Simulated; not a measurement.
# YC: vibrational heat capacity

YC, cubic, space group Fm3̄m (No. 225); a = 5.033 Å. The phonons behind the curve were computed with PBEsol by density-functional perturbation theory on 4 × 4 × 4 wavevectors, at the computed lattice constants.

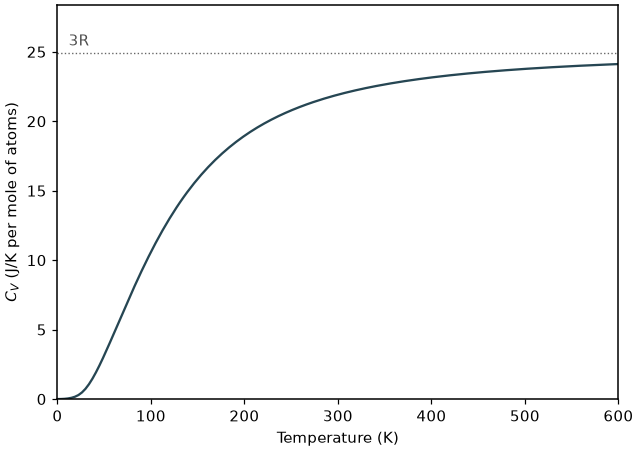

At 300 K the heat capacity is 21.9 J/K per mole of atoms, 88 % of the classical 3R = 24.9. Half of 3R is reached at 115 K and 90 % at 334 K. The highest phonon frequency is 446 cm⁻¹, which corresponds to 642 K: far below that temperature the stiffest modes are hardly excited. The calculation is harmonic and at constant volume, so a measured heat capacity at constant pressure lies somewhat higher at high temperature.

The structure was drawn up for calculations; no measured crystal of this kind stands behind it.

Cost of the run (DFPT phonons, PBEsol, YC, 2 atoms, k-mesh 16×16×16, cutoff 420 eV, q-mesh 4×4×4): 3.7 min of wall time on 4 threads of Arm Neoverse V2, shared host.
